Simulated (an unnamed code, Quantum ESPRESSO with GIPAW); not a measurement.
# Telling kinds of oxygen apart in Na₄Ca₂Al₆Si₄O₂₁ glass

Aluminosilicate glass of composition Na₄Ca₂Al₆Si₄O₂₁, as a cell of 37 atoms that classical molecular dynamics quenched from the melt and PBE relaxed. Each point is one O atom, with its shielding from a GIPAW calculation (PBE, Quantum ESPRESSO) and its coupling from the field gradient by the unnamed code.

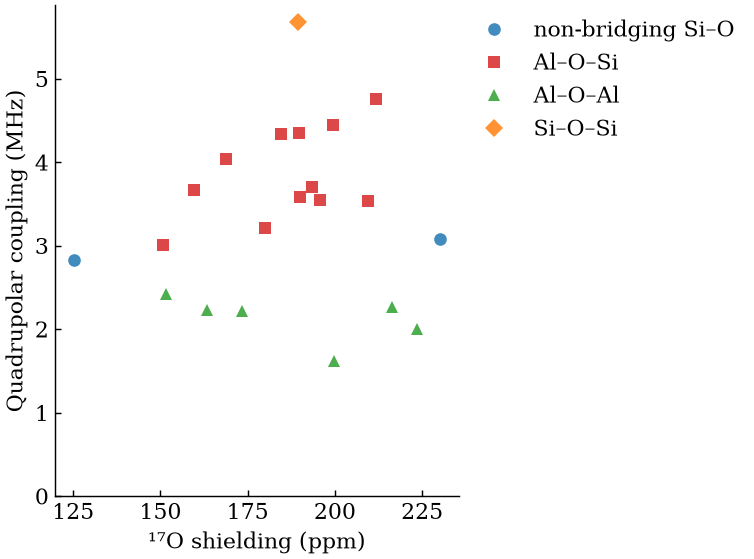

Oxygens bound to one Si and not bridging average 177.7 ppm and oxygens in Al–O–Al bridges 187.9 ppm. They overlap on this axis, so a line's position alone doesn't always tell them apart. Computed so, ¹⁷O couplings come out about 10 to 20 % above those measured in silica. The cell is small and was quenched fast, so it shows how the kinds of atom differ, not how many of each a real glass holds.

Wall times in the study that this comes from, which may hold more runs than are used here (PBE, Na4Ca2Al6Si4O21, 37 atoms), on shared hosts:

| program | run | k-mesh | cutoff | hardware | wall time |
| --- | --- | --- | --- | --- | --- |
| unnamed code | cell relaxation | 2×2×2 | 420 eV | 4 threads of Arm Neoverse V1 | 2.6 min |
| unnamed code | SCF and fields at the nuclei | 2×2×2 | 420 eV | 4 threads of Arm Neoverse V1 | 21 s |

Each time is that of one step. Some steps read the files of earlier runs, which need not all be listed here.

[This study's Quantum ESPRESSO runs used a patched development version (8.0dev).]
